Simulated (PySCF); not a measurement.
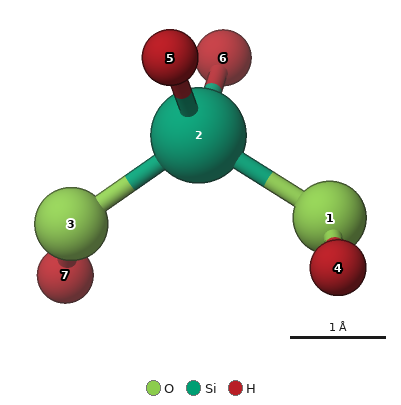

Figure 1. The structure (ball-and-stick view, seen at a tilt; atoms are numbered from 1 in the order of the input). Bond lengths as drawn: H–O 0.96 Å, H–Si 1.48 Å and O–Si 1.64 Å.

## SiH4O2: single-point calculation

System: SiH4O2, SMILES O[SiH2]O.
Method: KT3/6-31G*, RKS (PySCF 2.14.0).

The geometry comes from this level: PBE0-D4/def2-TZVP.

## Input file (input.py)
```python
from pyscf import gto, dft

molecule = gto.M(
    atom='input.xyz',
    max_memory=1860,
    basis='6-31g*',
    verbose=3,
)

myscf = dft.RKS(molecule, xc='kt3')
myscf = myscf.density_fit(auxbasis='cc-pvdz-jkfit')
myscf.kernel()

e_tot = myscf.e_tot
print('E = %.10f Eh' % e_tot)
```

## File input.xyz
```
7
H4O2Si
O     -1.385150    -0.243860    -0.354380
Si     0.051410     0.422210     0.079240
O      1.274030    -0.668570     0.183160
H     -1.456660    -0.615580    -1.234790
H      0.526670     1.393040    -0.933360
H     -0.229300     1.048860     1.391580
H      1.219010    -1.336090     0.868560
```

Run on 1 thread of Intel Xeon @ 2.50GHz (Skylake/Cascade Lake), 189 GiB of memory available, shared host.

Run as:
```bash
OMP_NUM_THREADS=1 python input.py
```

## What the program printed
```
converged SCF energy = -446.646053173909
E = -446.6460531739 Eh
```

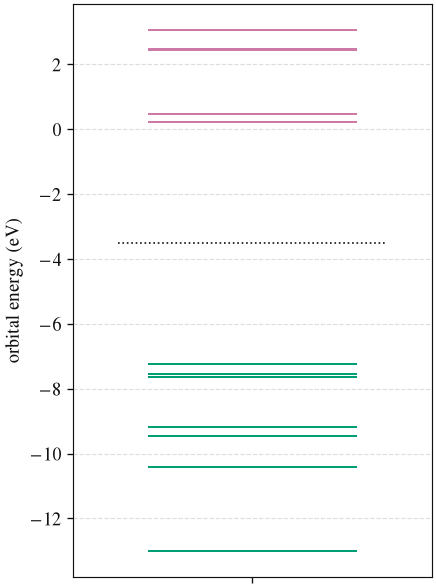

Figure 2. Orbital energies near the frontier; the dotted line parts filled from empty levels, and levels within 0.02 eV of each other stand side by side. Highest filled −7.24 eV, lowest empty 0.24 eV, 7.48 eV apart.

## Key numbers

```json
{"quantity": "outcome", "value": "converged"}
{"quantity": "total energy", "value": "−446.646053 hartree"}
{"quantity": "basis functions", "value": "54"}
{"quantity": "HOMO", "value": "−7.24 eV"}
{"quantity": "LUMO", "value": "0.24 eV"}
{"quantity": "dipole moment", "value": "1.13 D"}
{"quantity": "wall time", "value": "7.8 s"}
{"quantity": "peak memory", "value": "0.26 GiB"}
```
